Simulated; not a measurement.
# AsN: geometry relaxation

- system: AsN
- method: RKS B3LYP-D4/def2-TZVPP

Figures and captions count atoms from 1; the log counts them from 0 in places.

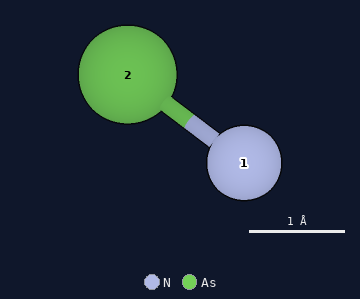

*The starting structure (ball-and-stick view, seen at an oblique angle; atoms are numbered from 1 in the order of the input).*

Bond lengths as drawn: As–N 1.60 Å.

Input:
```yaml
crystal:
  periodic: [false, false, false]
  atoms:
    - { symbol: "N", position_ang: [0.0, 0.0, -0.01497798] }
    - { symbol: As, position_ang: [0.0, 0.0, 1.58836798] }
basis:
  gaussian: { orbitals: def2-TZVPP }
hamiltonian:
  xc: { name: B3LYP }
  dispersion: d4
relax:
  f_tol: 0.002
  max_steps: 150
```

Machine: 2 threads of Arm Neoverse N1, 98 GiB of memory available, shared host.

Command:
```bash
dft run input.yaml --threads 2 --pin off --max-ram 5120MiB --backend cpu --events-out ev --progress --plain --runs-dir out
```

The program's output:
```
The last accepted step is kept in [file] (removed where the run ends without a failure and the disk answers)
Engine: dft, aarch64-unknown-linux-gnu
Functional definition: B3LYP
  parameter a0 = 0.2
  parameter ax = 0.72
  parameter ac = 0.81
  exchange = (1 - a0 - ax)*slater_x + ax*b88_x + a0*exact_x
  correlation = (1 - ac)*vwn_rpa_c + ac*lyp_c
571 factors; their error is unknown
mean field evaluation 1: about -62315.4472 eV, gradient 8.4e1 eV
mean field evaluation 2: about -62211.4879 eV, gradient 1.7e2 eV
mean field evaluation 4: about -62331.0128 eV, gradient 6.9e0 eV
mean field evaluation 8: about -62331.1480 eV, gradient 1.8e-2 eV
mean field evaluation 16: about -62331.3515 eV, gradient 2.9e-5 eV
mean field -62331.35146359 eV, -2290.6349165793 hartree, gradient 2.9e-5 eV, S^2 0.000000; 0 other end points of the search recorded, 0 dependent functions left out
the calculation of the forces begins
reference -62331.35161025 eV, -2290.6349219691 hartree; 20, 20 occupied and 59, 59 virtual orbitals, 571 factors
relax step   1: F+E_penalty+E_count = -62331.39430878 eV  Δ(F+E_penalty+E_count) = +0.000e0 eV  max|allowed force component| = 4.597e-1 eV/Å  Δτ_max = 0.0000 Å  (28 SCF iters, accepted)
these checks for a lower state are left out or cut short: starts, cluster_reference, orbital_swaps, neighbouring_geometries, increment
571 factors; their error is unknown
mean field -62331.35311148 eV, -2290.6349771383 hartree, gradient 1.7e-5 eV, S^2 0.000000; 0 other end points of the search recorded, 0 dependent functions left out
the calculation of the forces begins
reference -62331.35325836 eV, -2290.6349825359 hartree; 20, 20 occupied and 59, 59 virtual orbitals, 571 factors
relax step   2: F+E_penalty+E_count = -62331.39594469 eV  Δ(F+E_penalty+E_count) = -1.636e-3 eV  max|allowed force component| = 1.481e-1 eV/Å  Δτ_max = 0.0027 Å  (31 SCF iters, accepted)
these checks for a lower state are left out or cut short: starts, cluster_reference, orbital_swaps, neighbouring_geometries, increment
571 factors; their error is unknown
mean field evaluation 32: about -62331.3533 eV, gradient 1.7e-5 eV
mean field -62331.35331089 eV, -2290.6349844663 hartree, gradient 1.7e-5 eV, S^2 0.000000; 0 other end points of the search recorded, 0 dependent functions left out
the calculation of the forces begins
reference -62331.35345787 eV, -2290.6349898678 hartree; 20, 20 occupied and 59, 59 virtual orbitals, 571 factors
relax step   3: F+E_penalty+E_count = -62331.39613835 eV  Δ(F+E_penalty+E_count) = -1.937e-4 eV  max|allowed force component| = 1.863e-3 eV/Å  Δτ_max = 0.0013 Å  (31 SCF iters, accepted)
```

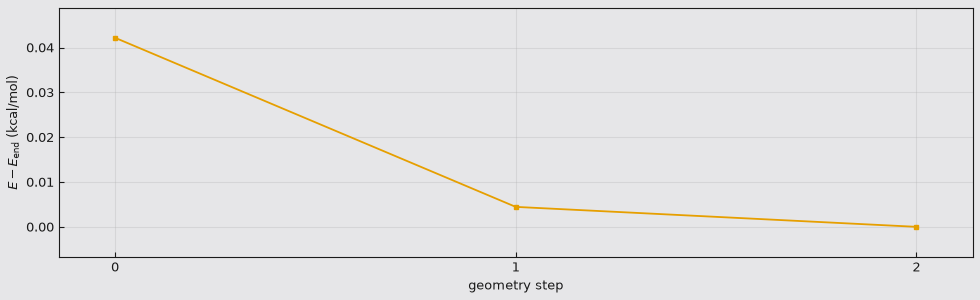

*Progress of the relaxation, step by step (the first geometry is step 0 here and step 1 in the log).*

The atoms keep their places after the best rigid fit (all moves are under 0.005 Å). Among the contacts that change: N1–As2 1.603 → 1.611 Å. The energy falls by 0.04 kcal/mol in 2 geometry steps. The largest force component goes from 0.46 to 0.0019 eV/Å. (Atoms are counted from 1 in the order of the input.)

```
571 factors; their error is unknown
mean field -62331.35331089 eV, -2290.6349844663 hartree, gradient 1.7e-5 eV, S^2 0.000000; 1 other end points of the search recorded, 0 dependent functions left out
the calculation of the forces begins
reference -62331.35345787 eV, -2290.6349898678 hartree; 20, 20 occupied and 59, 59 virtual orbitals, 571 factors
Total energy: -62331.39628533 eV, -2290.6365637479 hartree
Atom 0 at     0.000000    -0.000000    -0.018970 Å, force     0.000000    -0.000000    -0.001863 eV/Å
Atom 1 at    -0.000000     0.000000     1.592360 Å, force    -0.000000     0.000000     0.001863 eV/Å
Dipole moment:     0.000000     0.000000     0.642332 e Å
```

Trajectory as extended XYZ (Å, eV, eV/Å), 3 frames, from step=1 to step=3:
```
2
Properties=species:S:1:pos:R:3:forces:R:3 step=1 energy=-62331.39431
N     0.0000    0.0000   -0.0150    0.0000   0.0000  -0.4597
As    0.0000    0.0000    1.5884    0.0000   0.0000   0.4597
2
Properties=species:S:1:pos:R:3:forces:R:3 step=2 energy=-62331.39594
N     0.0000    0.0000   -0.0177    0.0000   0.0000  -0.1481
As    0.0000    0.0000    1.5911    0.0000   0.0000   0.1481
2
Properties=species:S:1:pos:R:3:forces:R:3 step=3 energy=-62331.39614
N     0.0000    0.0000   -0.0190    0.0000   0.0000  -0.0019
As    0.0000    0.0000    1.5924    0.0000   0.0000   0.0019
```

Key numbers:

- outcome: converged
- total energy: −62331.3963 eV
- mean-field energy: −62331.3535 eV
- SCF solution under orbital rotations: stable
- largest force (length of the vector) at the end: 0.002 eV/Å
- wall time: 4.8 s (CPU time 8.9 s)
- peak memory: 0.12 GiB
